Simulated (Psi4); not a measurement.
# C3H6O3 (1,3,5-trioxane): PBE0/def2-SVP

What is the vertical ionisation energy of C3H6O3 (1,3,5-trioxane) at PBE0/def2-SVP? 

Program for the calculation: Psi4 1.11.

2 further runs of the same task are left out: 2 set aside as unsound or not needed.

### Step 1. Starting point

C3H6O3: 12 atoms, total charge 0, spin state singlet. SMILES: `C1OCOCO1`. The coordinates come from a PBE0-D4/def2-TZVP relaxation. This is one conformer, not always the lowest.

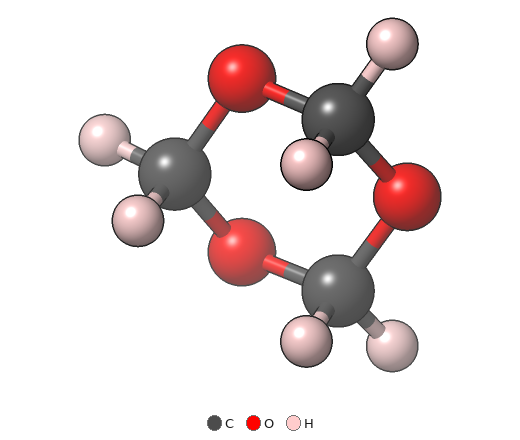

Viewed from a chosen angle; carbon dark grey, oxygen red, hydrogen pink.

### Step 2. Energy and forces at PBE0/def2-SVP

Input file calc.py:

```python
import psi4

psi4.set_memory('2200 MB')
psi4.set_num_threads(1)
psi4.set_output_file('output.dat', False)

m = psi4.geometry("""
C      2.38816029     0.03488434     0.72142185
O      0.74852052     1.70746204     1.94602107
C     -1.49224113     1.91937593     0.56053056
O     -2.64983066    -0.43329530     0.22812774
C     -0.97041216    -2.08149553    -0.97553332
O      1.27715250    -2.34038801     0.39092764
H      4.04822800    -0.20537544     1.91092885
H      2.92085518     0.81942304    -1.13944816
H     -1.07999738     2.76242055    -1.30532832
H     -2.78322643     3.11226554     1.62767780
H     -0.54288052    -1.36460903    -2.89005265
H     -1.86432821    -3.93066813    -1.07523527
units bohr
symmetry c1
""")

psi4.set_options({
    'basis': 'def2-SVP',
    'puream': True,
    'e_convergence': 1e-09,
    'd_convergence': 1e-08,
    'scf_type': 'pk',
    'dft_radial_points': 99,
    'dft_spherical_points': 590,
})

e, wfn = psi4.gradient("pbe0", molecule=m, return_wfn=True)
psi4.oeprop(wfn, "LOWDIN_CHARGES", "MULLIKEN_CHARGES", "QUADRUPOLE")
print('gradient / Eh bohr^-1')
print(e.np.round(6))
print(f'energy = {wfn.energy():.10f} Eh')
```

The run is started by

```bash
python calc.py
```

output.dat, shortened:

```text
[...]
  Running in c1 symmetry.
[...]
  Nuclear repulsion =  272.324953200246398
[...]
  Multiplicity = 1
[...]
  Nalpha       = 24
  Nbeta        = 24
[...]
    Number of basis functions: 114
[...]
   @RKS iter   1:  -342.78543491593223   -6.93420e-02   5.12660e-03 DIIS/ADIIS
[...]
   @RKS iter  11:  -342.93823147971909   -3.52429e-12   8.10806e-10 DIIS
[...]
  @RKS Final Energy:  -342.93823147971909
   => Energetics <=
    Nuclear Repulsion Energy =            272.3249532002463980
    One-Electron Energy =               -1008.3649748412985900
    Two-Electron Energy =                 426.4658752169889340
    DFT Exchange-Correlation Energy =     -33.3640850556558846
    Empirical Dispersion Energy =           0.0000000000000000
    VV10 Nonlocal Energy =                  0.0000000000000000
    Total Energy =                       -342.9382314797190929
[...]
  -Total Gradient:
     Atom            X                  Y                   Z
    ------   -----------------  -----------------  -----------------
       1        0.009022307036     0.002806131893    -0.004234132266
       2        0.000607517625     0.001598121726     0.003951900226
       3       -0.003070514315     0.008685273594    -0.004735099552
       4       -0.003769091786    -0.001141109050     0.001724118402
       5       -0.001445515245    -0.003793734890    -0.009526834294
       6        0.001313454679    -0.003602793106     0.001929452555
       7       -0.005493729899     0.000471732598    -0.003096044243
       8       -0.002354675984    -0.002208115406     0.004947682711
       9       -0.000613052135    -0.003051723433     0.005020980624
      10        0.003965309542    -0.004122989817    -0.002705603847
      11       -0.000856831496    -0.001279821939     0.005697022691
      12        0.002690836036     0.005631723614     0.001033490848
[...]
 Multipole Moments:
 ------------------------------------------------------------------------------------
     Multipole            Electronic (a.u.)      Nuclear  (a.u.)        Total (a.u.)
 ------------------------------------------------------------------------------------
 L = 1.  Multiply by 2.5417464519 to convert [e a0] to [Debye]
 Dipole X            :         -0.5090682            0.6821997            0.1731314
 Dipole Y            :         -0.8696023            1.1653566            0.2957543
 Dipole Z            :          2.0924693           -2.8038313           -0.7113621
 Magnitude           :                                                    0.7896082
 L = 2.  Multiply by 1.3450342976 to convert [e a0^2] to [Debye ang]
 Quadrupole XX       :       -189.9346358          164.0788280          -25.8558077
 Quadrupole XY       :         11.8297408          -11.8663573           -0.0366165
[...]
  Mulliken Charges: (a.u.)
   Center  Symbol    Alpha    Beta     Spin     Total
       1     C     2.83449  2.83449  0.00000  0.33103
       2     O     4.19745  4.19745  0.00000 -0.39490
       3     C     2.83449  2.83449  0.00000  0.33103
       4     O     4.19748  4.19748  0.00000 -0.39496
       5     C     2.83447  2.83447  0.00000  0.33107
       6     O     4.19748  4.19748  0.00000 -0.39496
       7     H     0.47236  0.47236  0.00000  0.05528
       8     H     0.49569  0.49569  0.00000  0.00861
       9     H     0.49569  0.49569  0.00000  0.00861
      10     H     0.47236  0.47236  0.00000  0.05527
      11     H     0.49567  0.49567  0.00000  0.00866
[...]
```

The script printed:

```text
gradient / Eh bohr^-1
[[ 0.009022  0.002806 -0.004234]
 [ 0.000608  0.001598  0.003952]
 [-0.003071  0.008685 -0.004735]
 [-0.003769 -0.001141  0.001724]
 [-0.001446 -0.003794 -0.009527]
 [ 0.001313 -0.003603  0.001929]
 [-0.005494  0.000472 -0.003096]
 [-0.002355 -0.002208  0.004948]
 [-0.000613 -0.003052  0.005021]
 [ 0.003965 -0.004123 -0.002706]
 [-0.000857 -0.00128   0.005697]
 [ 0.002691  0.005632  0.001033]]
energy = -342.9382314797 Eh
```

Wall time 30 s (1 thread of Intel Xeon 6975P-C (Granite Rapids), shared host); peak memory 0.83 GiB.

### Step 3. The doublet cation: the energy at UPBE0/def2-SVP

Input file job.dat:

```
memory 2.2 GB

molecule m {
  1 2
  C
  O 1 R2
  C 2 R3 1 A3
  O 3 R4 2 A4 1 D4
  C 4 R5 3 A5 2 D5
  O 1 R6 2 A6 3 D6
  H 1 R7 6 A7 5 D7
  H 1 R8 7 A8 6 D8
  H 3 R9 2 A9 1 D9
  H 3 R10 9 A10 2 D10
  H 5 R11 6 A11 1 D11
  H 5 R12 11 A12 6 D12

  R2 = 1.398628
  R3 = 1.398621
  A3 = 109.49993
  R4 = 1.398627
  A4 = 111.46168
  D4 = 57.45032
  R5 = 1.398652
  A5 = 109.51588
  D5 = -57.43143
  R6 = 1.398619
  A6 = 111.46203
  D6 = -57.44987
  R7 = 1.088161
  A7 = 107.8595
  D7 = 175.6566
  R8 = 1.105221
  A8 = 110.69442
  D8 = -119.7449
  R9 = 1.10522
  A9 = 109.47134
  D9 = -63.81253
  R10 = 1.088155
  A10 = 110.69434
  D10 = 118.77281
  R11 = 1.10522
  A11 = 109.47936
  D11 = 63.87332
  R12 = 1.088159
  A12 = 110.68365
  D12 = -118.76498
  symmetry c1
  no_reorient
  no_com
}

set {
  basis def2-SVP
  reference uks
  puream true
  e_convergence 1e-09
  d_convergence 1e-08
  scf_type pk
  dft_radial_points 99
  dft_spherical_points 590
  maxiter 100
}

e_tot, wfn = energy("pbe0", return_wfn=True)
print_variables()
```

The run is started by

```bash
psi4 -i job.dat -o job.out -n 1
```

job.out, shortened:

```text
[...]
  Running in c1 symmetry.
[...]
  Nuclear repulsion =  272.324957112783693
[...]
  Multiplicity = 2
[...]
  Nalpha       = 24
  Nbeta        = 23
[...]
    Number of basis functions: 114
[...]
   @UKS iter   1:  -342.49154981589379    2.24543e-01   3.47087e-03 DIIS/ADIIS
[...]
   @UKS iter  16:  -342.55953543397726   -1.42109e-12   6.72441e-09 DIIS
[...]
   @S^2 Observed:                7.546404412E-01
[...]
    Orbital Energies [Eh]
    ---------------------
    Alpha Occupied:
       1A    -19.511116     2A    -19.511067     3A    -19.510934
       4A    -10.575384     5A    -10.575329     6A    -10.575318
       7A     -1.418342     8A     -1.319560     9A     -1.319507
      10A     -0.989232    11A     -0.989175    12A     -0.879622
      13A     -0.817012    14A     -0.804310    15A     -0.766088
      16A     -0.766063    17A     -0.716682    18A     -0.695274
      19A     -0.695264    20A     -0.606994    21A     -0.606972
      22A     -0.579668    23A     -0.579603    24A     -0.564056
    Alpha Virtual:
      25A     -0.130940    26A     -0.107365    27A     -0.107352
[...]
  @UKS Final Energy:  -342.55953543397726
   => Energetics <=
    Nuclear Repulsion Energy =            272.3249571127836930
    One-Electron Energy =                -996.2662656944053197
    Two-Electron Energy =                 414.4462790563060253
    DFT Exchange-Correlation Energy =     -33.0645059086617223
    Empirical Dispersion Energy =           0.0000000000000000
    VV10 Nonlocal Energy =                  0.0000000000000000
    Total Energy =                       -342.5595354339772598
[...]
 Multipole Moments:
 ------------------------------------------------------------------------------------
     Multipole            Electronic (a.u.)      Nuclear  (a.u.)        Total (a.u.)
 ------------------------------------------------------------------------------------
 L = 1.  Multiply by 2.5417464519 to convert [e a0] to [Debye]
 Dipole X            :          1.5545691           -2.6025080           -1.0479390
 Dipole Y            :          0.8315901           -1.3935364           -0.5619463
 Dipole Z            :          0.5876713           -0.9848506           -0.3971792
 Magnitude           :                                                    1.2536790
[...]
```

Run time: 46 s. Hardware: 1 thread of Intel Xeon 6975P-C (Granite Rapids), shared host; peak memory 0.84 GiB.

### Step 4. Results

Level: PBE0/def2-SVP.

| quantity | value |
| --- | --- |
| singlet C3H6O3: total energy | -342.93823 Eh |
| singlet C3H6O3: dipole moment | 2.01 D |
| singlet C3H6O3: HOMO energy | -8.03 eV |
| singlet C3H6O3: LUMO energy | 1.99 eV |
| singlet C3H6O3: HOMO–LUMO gap | 10.02 eV |
| singlet C3H6O3: largest force on an atom | 0.533 eV/Å |
| doublet cation: total energy | -342.55954 Eh |
| doublet cation: HOMO energy (highest over α and β) | -14.93 eV |
| doublet cation: LUMO energy (lowest over α and β) | -12.59 eV |
| doublet cation: ⟨S²⟩ | 0.755 |
| vertical ionisation energy (to the doublet cation) | 10.305 eV |

What this shows: Removing an electron at fixed nuclei costs 10.30 eV (238 kcal/mol). The largest force (singlet C3H6O3) is 0.53 eV/Å: the shape isn't a stationary point for this species at this level. The negative HOMO energy of the first species, 8.03 eV, lies 2.27 eV below that difference. Mulliken charges (singlet C3H6O3) run from -0.39 on O4 to +0.33 on C5.
